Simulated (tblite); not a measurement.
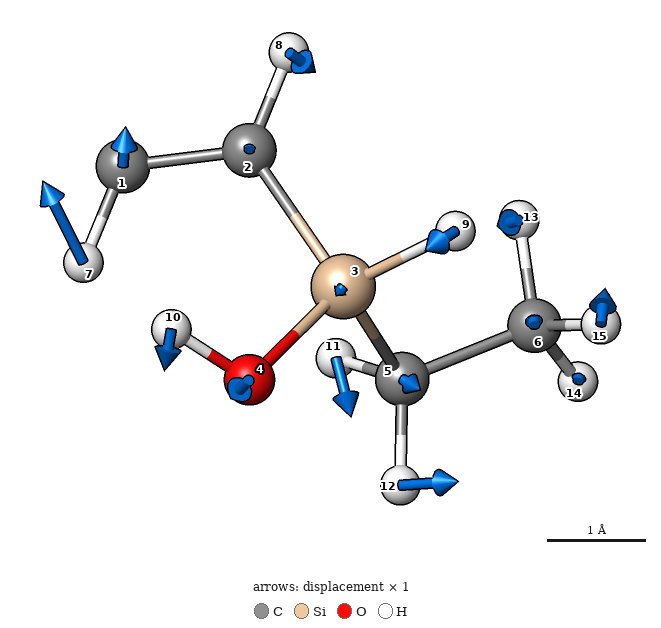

This is a relaxation of C₄H₉OSi (multiplicity 2). The starting structure is drawn; blue arrows show the displacements, at their true length. The two geometries are superimposed by the best rigid fit.

A ball-and-stick model, seen at a tilt.

Computed with GFN2-xTB geometry optimisation, gas phase (tblite). 

Describe the change and its energy.

Answer. The atom that moves furthest after the best rigid fit is H7 (1.00 Å). By element the largest moves are H 1.00 Å, O 0.50 Å, C 0.46 Å, Si 0.13 Å. Near-neighbour distances that change, for instance: C2–Si3 1.812 → 1.928 Å, Si3–O4 1.719 → 1.628 Å, O4–H10 1.001 → 0.953 Å, C1–C2 1.335 → 1.289 Å. Bond angles that change, for instance: C2–C1–H7 116.1° → 134.9°, Si3–O4–H10 110.3° → 121.4°, Si3–C2–H8 124.4° → 113.7°. Among other motions, groups turn about Si3–C5 by about 35°, C2–Si3 by about 35°, Si3–O4 by about 30°. The energy falls by 0.742 eV in 111 geometry steps.

The GFN2-xTB geometry optimisation behind this (15 atoms in its input) took 0.53 s of wall time on one thread of Arm Neoverse V2, with a peak memory of 0.18 GiB. The host was shared with other jobs.
